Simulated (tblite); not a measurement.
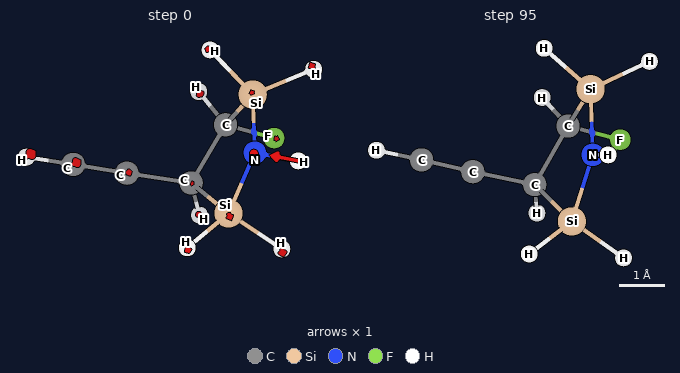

The structure of C4H8FNSi2 before (left) and after (right) a relaxation, at one scale. The red arrows give the displacements, at their true length.

The picture is a ball-and-stick view, seen at a tilt.

Computed with GFN2-xTB geometry optimisation, gas phase (tblite 0.8.0). 

**What changed between the two?**

An H atom moves most after the best rigid fit: 0.82 Å. By element the largest moves are H 0.82 Å, C 0.33 Å, N 0.25 Å, Si 0.22 Å, F 0.15 Å. Near-neighbour distances that change, for instance: C–F 1.359 → 1.395 Å, C–Si 1.892 → 1.917 Å, C–C 1.218 → 1.198 Å, H–Si 1.484 → 1.464 Å. Among the angles between lasting bonds that change: Si–N–Si 103.8° → 119.0°, N–Si–C 108.2° → 95.7°, Si–N–H 108.2° → 120.4°. The energy falls by 14.3 kcal/mol in 95 geometry steps. Cost: 0.73 s on 1 thread of Arm Neoverse V1, with other jobs on the host.
